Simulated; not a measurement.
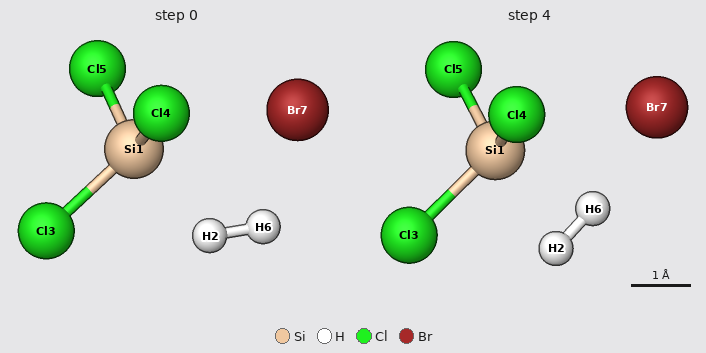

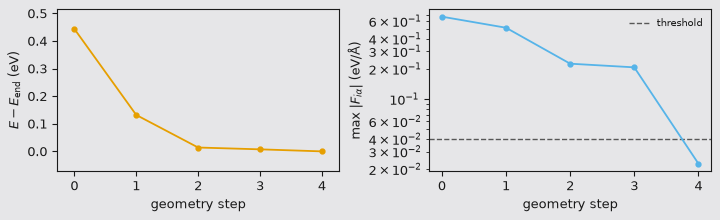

First and last geometry of a constrained relaxation of SiH2BrCl3, with the history of the run. A ball-and-stick model, seen at a tilt.

The reaction that was planned forms Si1–Br7, H2–H6 and breaks Si1–H2, H6–Br7 (atoms numbered from 1 in input order).

These are results of RKS PBE0-D4/def2-SVP, not measurements.

The input:
```yaml
crystal:
  periodic: [false, false, false]
  atoms:
    - {symbol: Si, position_ang: [-0.567900, -0.413500, -0.089800]}
    - {symbol: H, position_ang: [1.376100, -0.158400, -0.192800]}
    - {symbol: Cl, position_ang: [-0.331400, -2.179900, -1.073000]}
    - {symbol: Cl, position_ang: [-0.793500, -0.739100, 1.859100]}
    - {symbol: Cl, position_ang: [-2.023600, 0.537900, -1.062800]}
    - {symbol: H, position_ang: [1.793000, 0.671700, 0.021200]}
    - {symbol: Br, position_ang: [0.547200, 2.281300, 0.538200]}
basis:
  gaussian: {orbitals: def2-SVP}
hamiltonian: {xc: pbe0, dispersion: d4}
relax: {f_tol: 0.04, max_steps: 150, escape_saddle: false, constraints: [{distance: [0, 6]}, {distance: [1, 5]}, {distance: [0, 1]}, {distance: [5, 6]}]}
```

Command:
```bash
dft run in.yaml --threads 8 --pin off --events-out ev --progress --plain --max-ram 19148MiB
```

Did the run converge, and what did it change?

Answer. It converged. The largest move after the best rigid fit is that of H6, 0.51 Å. By element the largest moves are H 0.51 Å, Cl 0.19 Å, Si 0.14 Å, Br 0.14 Å. Some distances before and after: Si1–H6 2.601 → 1.966 Å, Si1–Cl4 1.989 → 2.015 Å, Si1–Cl3 2.035 → 2.052 Å. Over 4 geometry steps the energy falls by 0.444 eV. Largest force component left free by the constraints: 0.67 eV/Å at the start, 0.023 eV/Å at the end.

The PBE0-D4/def2-SVP run behind this (7 atoms in its input) took 7.5 s on 8 threads of Arm Neoverse V2. The host was shared, and the program was a development build.
